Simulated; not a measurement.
**Molecular dynamics, with input and output: CH5AlO**

System: CH5AlO.
Method: RKS PBE0/def2-SVP.

One setting was made poor on purpose. It belongs to a series of runs on one base structure; here: dynamics from the start. Figures and captions count atoms from 1; the log counts them from 0 in places.

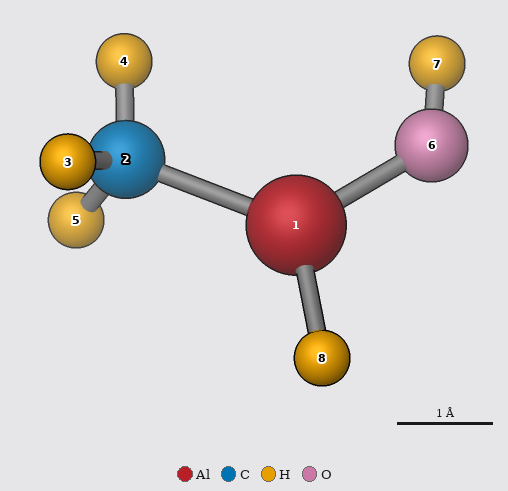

*The structure as given in the input (ball-and-stick view, seen at a tilt; atoms are numbered from 1 in the order of the input). Sticks mark near contacts.*

### Input file
```yaml
crystal:
  periodic: [false, false, false]
  atoms:
    - { symbol: Al, position_ang: [-0.070606, -0.020277, -0.025924] }
    - { symbol: C, position_ang: [0.038115, -0.02411, 1.924447] }
    - { symbol: H, position_ang: [-0.816747, -0.568476, 2.360957] }
    - { symbol: H, position_ang: [0.962069, -0.47302, 2.321998] }
    - { symbol: H, position_ang: [-0.023542, 1.007519, 2.313056] }
    - { symbol: O, position_ang: [1.220749, -0.498628, -1.035609] }
    - { symbol: H, position_ang: [2.081596, -0.816491, -0.759671] }
    - { symbol: H, position_ang: [-1.359733, 0.441583, -0.822653] }
basis:
  gaussian: { orbitals: def2-SVP }
hamiltonian:
  xc: pbe0
md:
  timestep: 2.0
  n_steps: 40
  ensemble: nve
  temperature: 500.0
  initial_velocities: maxwell_boltzmann
  seed: 623951
```

Command:
```bash
dft run input.yaml --threads 1 --pin off --max-ram 2048MiB --backend cpu --events-out ev --progress --plain --runs-dir out
```

### The program's output
```
Engine: dft, aarch64-unknown-linux-gnu
Functional definition: PBE0
  parameter a = 0.25
  parameter kappa = 0.804
  parameter beta = 0.06672455060314922
  exchange = (1 - a)*pbe_x(kappa = kappa, mu = beta*pi^2/3) + a*exact_x
  correlation = pbe_c(beta = beta)
743 factors; integrals over basis functions are off by at most 4.3e-4 eV
mean field evaluation 1: about -9744.0770 eV, gradient 6.5e1 eV
mean field evaluation 2: about -9731.7038 eV, gradient 9.9e1 eV
mean field evaluation 4: about -9752.6033 eV, gradient 4.3e0 eV
mean field evaluation 8: about -9752.6499 eV, gradient 1.1e-2 eV
mean field -9752.64986147 eV, -358.4032718255 hartree, gradient 1.7e-5 eV, S^2 0.000000; 0 other end points of the search recorded, 0 dependent functions left out
the calculation of the forces begins
reference -9752.64988907 eV, -358.4032728397 hartree; 16, 16 occupied and 55, 55 virtual orbitals, 743 factors
md step     0: t =     0.00 fs  T =   500.0 K  F+E_penalty+E_count = -9752.64986147 eV  E_kin = 0.387780 eV  conserved = -9752.26208147 eV  (22 SCF iters)
these checks for a lower state are left out or cut short: starts, cluster_reference, orbital_swaps, neighbouring_geometries, increment
743 factors; integrals over basis functions are off by at most 4.3e-4 eV
mean field evaluation 16: about -9752.3801 eV, gradient 7.4e-2 eV
mean field -9752.38053666 eV, -358.3933743211 hartree, gradient 5.9e-5 eV, S^2 0.000000; 0 other end points of the search recorded, 0 dependent functions left out
[... from here on the field's lines of each further geometry are left out, up to the last ...]
md step     1: t =     2.00 fs  T =   290.8 K  F+E_penalty+E_count = -9752.38053666 eV  E_kin = 0.225526 eV  conserved = -9752.15501025 eV  (24 SCF iters)
md step     2: t =     4.00 fs  T =   404.8 K  F+E_penalty+E_count = -9752.56620080 eV  E_kin = 0.313947 eV  conserved = -9752.25225363 eV  (24 SCF iters)
md step     3: t =     6.00 fs  T =   261.8 K  F+E_penalty+E_count = -9752.35028305 eV  E_kin = 0.203069 eV  conserved = -9752.14721400 eV  (23 SCF iters)
md step     4: t =     8.00 fs  T =   254.5 K  F+E_penalty+E_count = -9752.37860995 eV  E_kin = 0.197377 eV  conserved = -9752.18123332 eV  (23 SCF iters)
md step     5: t =    10.00 fs  T =   272.3 K  F+E_penalty+E_count = -9752.40262406 eV  E_kin = 0.211204 eV  conserved = -9752.19142019 eV  (23 SCF iters)
md step     6: t =    12.00 fs  T =   186.3 K  F+E_penalty+E_count = -9752.33898782 eV  E_kin = 0.144486 eV  conserved = -9752.19450164 eV  (25 SCF iters)
md step     7: t =    14.00 fs  T =   207.3 K  F+E_penalty+E_count = -9752.33446735 eV  E_kin = 0.160780 eV  conserved = -9752.17368744 eV  (24 SCF iters)
md step     8: t =    16.00 fs  T =   209.8 K  F+E_penalty+E_count = -9752.30396230 eV  E_kin = 0.162730 eV  conserved = -9752.14123224 eV  (26 SCF iters)
md step     9: t =    18.00 fs  T =   114.2 K  F+E_penalty+E_count = -9752.20349379 eV  E_kin = 0.088557 eV  conserved = -9752.11493642 eV  (24 SCF iters)
md step    10: t =    20.00 fs  T =   243.0 K  F+E_penalty+E_count = -9752.39094162 eV  E_kin = 0.188463 eV  conserved = -9752.20247862 eV  (26 SCF iters)
md step    11: t =    22.00 fs  T =   193.7 K  F+E_penalty+E_count = -9752.30567969 eV  E_kin = 0.150211 eV  conserved = -9752.15546858 eV  (24 SCF iters)
md step    12: t =    24.00 fs  T =   262.0 K  F+E_penalty+E_count = -9752.33850327 eV  E_kin = 0.203201 eV  conserved = -9752.13530240 eV  (26 SCF iters)
md step    13: t =    26.00 fs  T =   274.7 K  F+E_penalty+E_count = -9752.34375061 eV  E_kin = 0.213067 eV  conserved = -9752.13068386 eV  (24 SCF iters)
md step    14: t =    28.00 fs  T =   164.7 K  F+E_penalty+E_count = -9752.26800587 eV  E_kin = 0.127749 eV  conserved = -9752.14025667 eV  (26 SCF iters)
md step    15: t =    30.00 fs  T =   303.6 K  F+E_penalty+E_count = -9752.47060208 eV  E_kin = 0.235429 eV  conserved = -9752.23517351 eV  (23 SCF iters)
md step    16: t =    32.00 fs  T =   243.9 K  F+E_penalty+E_count = -9752.34773613 eV  E_kin = 0.189134 eV  conserved = -9752.15860242 eV  (22 SCF iters)
md step    17: t =    34.00 fs  T =   353.0 K  F+E_penalty+E_count = -9752.47978811 eV  E_kin = 0.273781 eV  conserved = -9752.20600678 eV  (23 SCF iters)
md step    18: t =    36.00 fs  T =   303.8 K  F+E_penalty+E_count = -9752.37325110 eV  E_kin = 0.235635 eV  conserved = -9752.13761573 eV  (23 SCF iters)
md step    19: t =    38.00 fs  T =   298.9 K  F+E_penalty+E_count = -9752.43342204 eV  E_kin = 0.231827 eV  conserved = -9752.20159544 eV  (23 SCF iters)
md step    20: t =    40.00 fs  T =   296.7 K  F+E_penalty+E_count = -9752.41474760 eV  E_kin = 0.230101 eV  conserved = -9752.18464658 eV  (24 SCF iters)
md step    21: t =    42.00 fs  T =   316.3 K  F+E_penalty+E_count = -9752.48069765 eV  E_kin = 0.245341 eV  conserved = -9752.23535652 eV  (23 SCF iters)
md step    22: t =    44.00 fs  T =   253.8 K  F+E_penalty+E_count = -9752.35553841 eV  E_kin = 0.196831 eV  conserved = -9752.15870715 eV  (23 SCF iters)
md step    23: t =    46.00 fs  T =   312.2 K  F+E_penalty+E_count = -9752.38040048 eV  E_kin = 0.242154 eV  conserved = -9752.13824693 eV  (26 SCF iters)
md step    24: t =    48.00 fs  T =   238.3 K  F+E_penalty+E_count = -9752.30611597 eV  E_kin = 0.184796 eV  conserved = -9752.12132040 eV  (23 SCF iters)
md step    25: t =    50.00 fs  T =   235.9 K  F+E_penalty+E_count = -9752.35363636 eV  E_kin = 0.182933 eV  conserved = -9752.17070381 eV  (26 SCF iters)
md step    26: t =    52.00 fs  T =   242.9 K  F+E_penalty+E_count = -9752.41713592 eV  E_kin = 0.188368 eV  conserved = -9752.22876778 eV  (24 SCF iters)
md step    27: t =    54.00 fs  T =   163.3 K  F+E_penalty+E_count = -9752.29127964 eV  E_kin = 0.126646 eV  conserved = -9752.16463365 eV  (23 SCF iters)
md step    28: t =    56.00 fs  T =   276.3 K  F+E_penalty+E_count = -9752.41705829 eV  E_kin = 0.214307 eV  conserved = -9752.20275091 eV  (23 SCF iters)
md step    29: t =    58.00 fs  T =   197.2 K  F+E_penalty+E_count = -9752.29024537 eV  E_kin = 0.152933 eV  conserved = -9752.13731222 eV  (26 SCF iters)
md step    30: t =    60.00 fs  T =   233.4 K  F+E_penalty+E_count = -9752.39993933 eV  E_kin = 0.180995 eV  conserved = -9752.21894444 eV  (26 SCF iters)
md step    31: t =    62.00 fs  T =   179.7 K  F+E_penalty+E_count = -9752.32708075 eV  E_kin = 0.139399 eV  conserved = -9752.18768224 eV  (24 SCF iters)
md step    32: t =    64.00 fs  T =   241.5 K  F+E_penalty+E_count = -9752.42363645 eV  E_kin = 0.187311 eV  conserved = -9752.23632509 eV  (23 SCF iters)
md step    33: t =    66.00 fs  T =   264.2 K  F+E_penalty+E_count = -9752.35613700 eV  E_kin = 0.204928 eV  conserved = -9752.15120895 eV  (23 SCF iters)
md step    34: t =    68.00 fs  T =   326.1 K  F+E_penalty+E_count = -9752.40698788 eV  E_kin = 0.252896 eV  conserved = -9752.15409158 eV  (27 SCF iters)
md step    35: t =    70.00 fs  T =   235.0 K  F+E_penalty+E_count = -9752.30539448 eV  E_kin = 0.182255 eV  conserved = -9752.12313922 eV  (23 SCF iters)
md step    36: t =    72.00 fs  T =   341.1 K  F+E_penalty+E_count = -9752.46836072 eV  E_kin = 0.264507 eV  conserved = -9752.20385355 eV  (26 SCF iters)
md step    37: t =    74.00 fs  T =   302.9 K  F+E_penalty+E_count = -9752.38926702 eV  E_kin = 0.234954 eV  conserved = -9752.15431303 eV  (22 SCF iters)
md step    38: t =    76.00 fs  T =   314.2 K  F+E_penalty+E_count = -9752.34107772 eV  E_kin = 0.243714 eV  conserved = -9752.09736368 eV  (23 SCF iters)
md step    39: t =    78.00 fs  T =   323.9 K  F+E_penalty+E_count = -9752.35766064 eV  E_kin = 0.251196 eV  conserved = -9752.10646483 eV  (23 SCF iters)
the calculation of the forces begins
reference -9752.35274175 eV, -358.3923528771 hartree; 16, 16 occupied and 55, 55 virtual orbitals, 743 factors
743 factors; integrals over basis functions are off by at most 4.6e-4 eV
mean field -9752.35271428 eV, -358.3923518678 hartree, gradient 9.7e-6 eV, S^2 0.000000; 1 other end points of the search recorded, 0 dependent functions left out
the calculation of the forces begins
reference -9752.35274175 eV, -358.3923528771 hartree; 16, 16 occupied and 55, 55 virtual orbitals, 743 factors
md step    40: t =    80.00 fs  T =   256.8 K  F+E_penalty+E_count = -9752.35271428 eV  E_kin = 0.199162 eV  conserved = -9752.15355203 eV  (22 SCF iters)
```

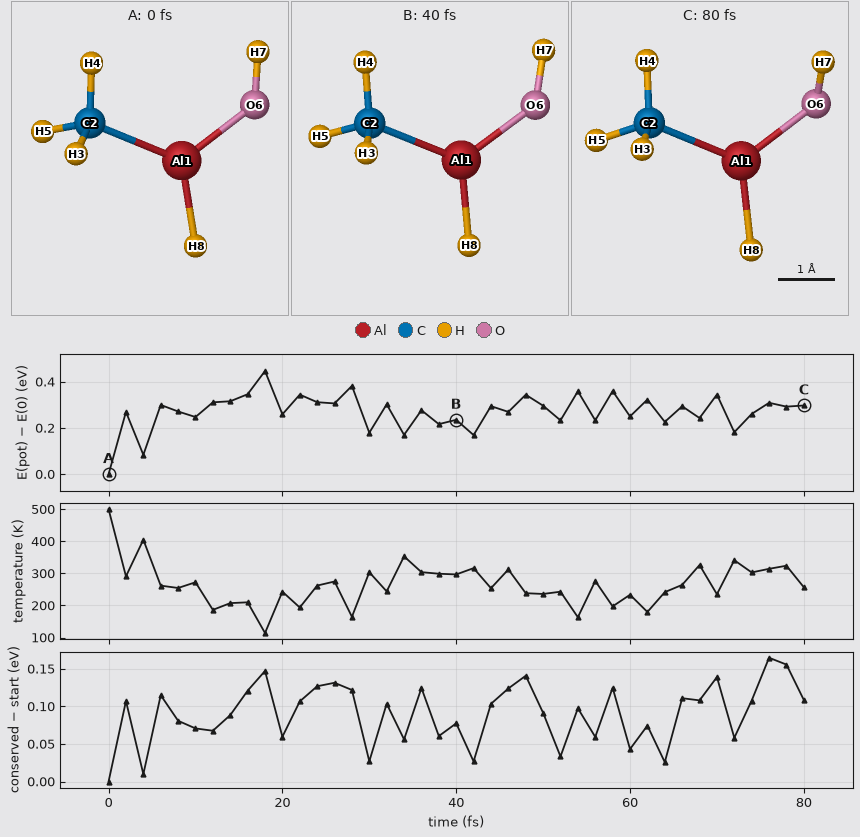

*Frames of the molecular dynamics (ball-and-stick, seen at a tilt) above the curves, on which the letters mark them.*

The trajectory kept here has 41 frames over 80 fs. The temperature starts at 500 K, ranges from 114 to 500 K and averages 264 K over the second half. The potential energy ends 0.297 eV above its first value. The conserved quantity stays within 0.16 eV. After an unweighted best fit of the last frame on the first, the root-mean-square displacement is 0.19 Å, and H7 has moved furthest (0.31 Å).

```
Total energy: -9752.35274175 eV, -358.3923528771 hartree
Atom 0 at    -0.074404    -0.017385    -0.022017 Å, force    -0.077275     0.313266    -0.693818 eV/Å
Atom 1 at     0.037908    -0.020050     1.934024 Å, force    -0.938587    -0.168807     1.423084 eV/Å
Atom 2 at    -0.754746    -0.776069     2.358490 Å, force     1.335111     1.168940    -0.619097 eV/Å
Atom 3 at     1.046202    -0.297565     2.347086 Å, force    -0.687807     0.090683    -0.227111 eV/Å
Atom 4 at    -0.245639     0.994403     2.408122 Å, force     0.335552    -1.259332    -0.739334 eV/Å
Atom 5 at     1.253532    -0.487000    -1.060726 Å, force    -2.760543     2.068651    -0.391434 eV/Å
Atom 6 at     1.820953    -1.122246    -0.730629 Å, force     2.158388    -1.999942     0.965710 eV/Å
Atom 7 at    -1.439320     0.482240    -0.789440 Å, force     0.635160    -0.213458     0.281999 eV/Å
Dipole moment:     0.112972    -0.204279     0.369291 e Å
```

### Trajectory as extended XYZ (Å, eV, eV/Å), 12 of the 41 frames kept, from step=0 to step=40
```
8
Properties=species:S:1:pos:R:3:forces:R:3 step=0 time_fs=0.0 energy=-9752.64986 temperature=500.0
Al   -0.0706   -0.0203   -0.0259    0.0072   0.0114  -0.0015
C     0.0381   -0.0241    1.9244   -0.0002  -0.0045   0.0003
H    -0.8167   -0.5685    2.3610    0.0014  -0.0012   0.0015
H     0.9621   -0.4730    2.3220   -0.0016   0.0006   0.0000
H    -0.0235    1.0075    2.3131   -0.0013   0.0000  -0.0020
O     1.2207   -0.4986   -1.0356    0.0061  -0.0118   0.0033
H     2.0816   -0.8165   -0.7597   -0.0118   0.0078  -0.0020
H    -1.3597    0.4416   -0.8227    0.0002  -0.0021   0.0004
8
Properties=species:S:1:pos:R:3:forces:R:3 step=4 time_fs=8.0 energy=-9752.37861 temperature=254.5
Al   -0.0599    0.0094   -0.0116   -0.0657  -0.6613  -0.8544
C     0.0311   -0.0242    1.9302    0.8450   0.0249   0.9246
H    -0.8740   -0.6037    2.2542    0.6243   0.0812  -0.0412
H     1.0201   -0.5612    2.2831   -1.8840   1.0942  -0.3330
H    -0.1065    1.0002    2.4150    0.4722  -1.0862  -0.4011
O     1.2160   -0.5182   -1.0630    1.3762  -0.3405   1.2294
H     2.0822   -0.8273   -0.6730   -1.5108   0.6145  -0.7872
H    -1.4051    0.1003   -0.8834    0.1428   0.2733   0.2628
8
Properties=species:S:1:pos:R:3:forces:R:3 step=7 time_fs=14.0 energy=-9752.33447 temperature=207.3
Al   -0.0512    0.0223   -0.0109   -0.3081  -0.9168  -1.0140
C     0.0220   -0.0199    1.9328    0.2424  -0.1468  -0.7956
H    -0.8102   -0.6676    2.1909   -0.6365  -0.1812   0.3014
H     0.9024   -0.5115    2.3162    0.7938  -0.4174   0.1441
H    -0.0441    0.9048    2.4733   -0.3549   0.8904   0.4193
O     1.2147   -0.5302   -1.0676   -3.5580   1.4014  -0.8151
H     1.9986   -0.7798   -0.6950    3.4919  -1.0326   1.3798
H    -1.4334   -0.0431   -0.8656    0.3294   0.4030   0.3801
8
Properties=species:S:1:pos:R:3:forces:R:3 step=11 time_fs=22.0 energy=-9752.30568 temperature=193.7
Al   -0.0424    0.0223   -0.0245   -0.0046  -0.6453   0.3993
C     0.0221   -0.0168    1.9375   -1.7963   0.2925  -1.3997
H    -0.8191   -0.6845    2.1934   -0.1737   0.0414  -0.0318
H     0.8602   -0.4914    2.3106    2.4489  -1.3166   0.8783
H    -0.0971    0.8618    2.5381   -0.2795   1.0786   0.3502
O     1.2031   -0.5342   -1.0575   -2.6866   0.8757  -0.7959
H     2.0374   -0.7275   -0.7460    2.9585  -0.6587   0.9173
H    -1.4213   -0.0303   -0.7285   -0.4667   0.3324  -0.3176
8
Properties=species:S:1:pos:R:3:forces:R:3 step=15 time_fs=30.0 energy=-9752.47060 temperature=303.6
Al   -0.0393    0.0087   -0.0317   -1.2954  -0.0712   0.5221
C     0.0271   -0.0169    1.9431   -0.6295  -0.2331   0.1383
H    -0.8705   -0.6691    2.1977    0.8854   0.2867  -0.1936
H     0.9617   -0.5153    2.3015   -0.5463   0.3827   0.1421
H    -0.2062    0.9269    2.5042    0.5135  -0.4562  -0.4099
O     1.2002   -0.5318   -1.0420   -0.9933   0.2537  -0.5350
H     2.1062   -0.6586   -0.8522    1.3441  -0.2282   0.2634
H    -1.5289    0.1735   -0.7032    0.7215   0.0655   0.0726
8
Properties=species:S:1:pos:R:3:forces:R:3 step=18 time_fs=36.0 energy=-9752.37325 temperature=303.8
Al   -0.0530   -0.0036   -0.0284    0.5497  -0.1589   0.6291
C     0.0211   -0.0206    1.9376    1.8378   0.0833  -0.0532
H    -0.7921   -0.6898    2.1865   -0.6428  -0.3500   0.4949
H     0.9817   -0.4601    2.3819   -1.1161   0.5336  -0.5091
H    -0.1511    0.9742    2.3998   -0.0872  -0.3331  -0.0806
O     1.2113   -0.5292   -1.0368   -5.0585   0.6494  -0.6326
H     2.0886   -0.6076   -0.9410    4.9534  -0.5461   0.5866
H    -1.4004    0.3719   -0.6842   -0.4362   0.1218  -0.4350
8
Properties=species:S:1:pos:R:3:forces:R:3 step=22 time_fs=44.0 energy=-9752.35554 temperature=253.8
Al   -0.0655   -0.0209   -0.0137    0.2942   0.3523  -0.8239
C     0.0314   -0.0298    1.9198   -0.3323  -0.2997  -1.0347
H    -0.7479   -0.6611    2.3058   -0.9225  -0.4832   0.3971
H     0.9140   -0.3447    2.4142    1.4932  -0.5501   0.3913
H    -0.1554    0.9602    2.2682   -0.4556   1.3003   0.4374
O     1.2203   -0.5209   -1.0380   -4.6150   0.5555  -0.0218
H     2.1132   -0.5828   -0.9973    4.0715  -0.4258   0.3012
H    -1.3307    0.6584   -0.8110    0.4666  -0.4492   0.3533
8
Properties=species:S:1:pos:R:3:forces:R:3 step=25 time_fs=50.0 energy=-9752.35364 temperature=235.9
Al   -0.0692   -0.0296   -0.0105    0.7405   0.1549  -0.7484
C     0.0352   -0.0417    1.9087   -1.1832   0.2384   1.7794
H    -0.8027   -0.6127    2.4570    1.0874   0.3950  -0.8100
H     1.0097   -0.3181    2.3926   -0.6238   0.2349  -0.3499
H    -0.2473    1.0271    2.2035    0.5955  -0.8620  -0.2478
O     1.2176   -0.5102   -1.0390   -4.0756   0.5799  -0.0538
H     2.1111   -0.6040   -0.9808    3.6908  -0.5659   0.3443
H    -1.1810    0.7426   -0.8294   -0.2316  -0.1752   0.0862
8
Properties=species:S:1:pos:R:3:forces:R:3 step=29 time_fs=58.0 energy=-9752.29025 temperature=197.2
Al   -0.0609   -0.0386   -0.0158   -0.1275   0.3879  -0.2033
C     0.0110   -0.0487    1.9260    1.1286   0.6454   0.6653
H    -0.7308   -0.6292    2.5259    0.4366   0.2988  -0.3093
H     1.0926   -0.2446    2.3016   -1.6644   0.1584  -0.3967
H    -0.1867    1.0646    2.0960    0.1171  -1.0401   0.1573
O     1.2087   -0.4927   -1.0400   -4.3096   1.0831  -0.8542
H     2.0584   -0.7051   -0.8893    4.5780  -1.3171   0.8002
H    -1.1370    0.7948   -0.8417   -0.1589  -0.2163   0.1406
8
Properties=species:S:1:pos:R:3:forces:R:3 step=33 time_fs=66.0 energy=-9752.35614 temperature=264.2
Al   -0.0556   -0.0393   -0.0218   -0.7585   0.5305   0.1839
C    -0.0029   -0.0391    1.9364    2.5642   0.0984  -1.2741
H    -0.6239   -0.6416    2.5336   -1.3176  -0.9458   0.9003
H     1.0563   -0.2434    2.2616   -0.6271   0.0340  -0.1521
H    -0.1485    1.0096    2.1477   -0.3938   0.8110   0.4200
O     1.2139   -0.4801   -1.0485   -3.1459   1.5849  -1.2793
H     1.9684   -0.8796   -0.7732    3.6405  -1.9162   1.1424
H    -1.2123    0.7395   -0.8025    0.0380  -0.1968   0.0590
8
Properties=species:S:1:pos:R:3:forces:R:3 step=36 time_fs=72.0 energy=-9752.46836 temperature=341.1
Al   -0.0626   -0.0319   -0.0232    0.0504   0.1340   0.2756
C     0.0161   -0.0303    1.9300   -1.5947   0.1546   0.6594
H    -0.6818   -0.6757    2.5544    0.5206   0.4054  -0.9026
H     1.0054   -0.2760    2.2572    1.1195  -0.1385   0.5082
H    -0.2264    1.0104    2.2904    0.3043  -0.5472  -0.3450
O     1.2306   -0.4785   -1.0586   -1.6722   0.9851  -0.4111
H     1.9017   -1.0163   -0.7166    1.7537  -1.1861   0.6091
H    -1.2634    0.6140   -0.7454   -0.4817   0.1927  -0.3935
8
Properties=species:S:1:pos:R:3:forces:R:3 step=40 time_fs=80.0 energy=-9752.35271 temperature=256.8
Al   -0.0744   -0.0174   -0.0220   -0.0773   0.3133  -0.6938
C     0.0379   -0.0200    1.9340   -0.9386  -0.1688   1.4231
H    -0.7547   -0.7761    2.3585    1.3351   1.1689  -0.6191
H     1.0462   -0.2976    2.3471   -0.6878   0.0907  -0.2271
H    -0.2456    0.9944    2.4081    0.3356  -1.2593  -0.7393
O     1.2535   -0.4870   -1.0607   -2.7605   2.0687  -0.3914
H     1.8210   -1.1222   -0.7306    2.1584  -1.9999   0.9657
H    -1.4393    0.4822   -0.7894    0.6352  -0.2135   0.2820
```

### Key numbers

- outcome: finished
- mean temperature over the second half: 264 K
- trajectory: 40 steps, 80 fs
- ensemble: nve
- temperature in the input: 500.0 K
- time step: 2.0 fs
- potential energy (last step): −9752.3527 eV
- mean-field energy (last step): −9752.3527 eV
- largest force (length of the vector) (last step): 3.472 eV/Å
- hardware: 1 thread of Arm Neoverse V2, 24 GiB of memory available, shared host
- wall time: 69 s
- peak memory: 0.12 GiB

### Notes

A deliberately poor setting: time step. So short a trajectory is not equilibrated.
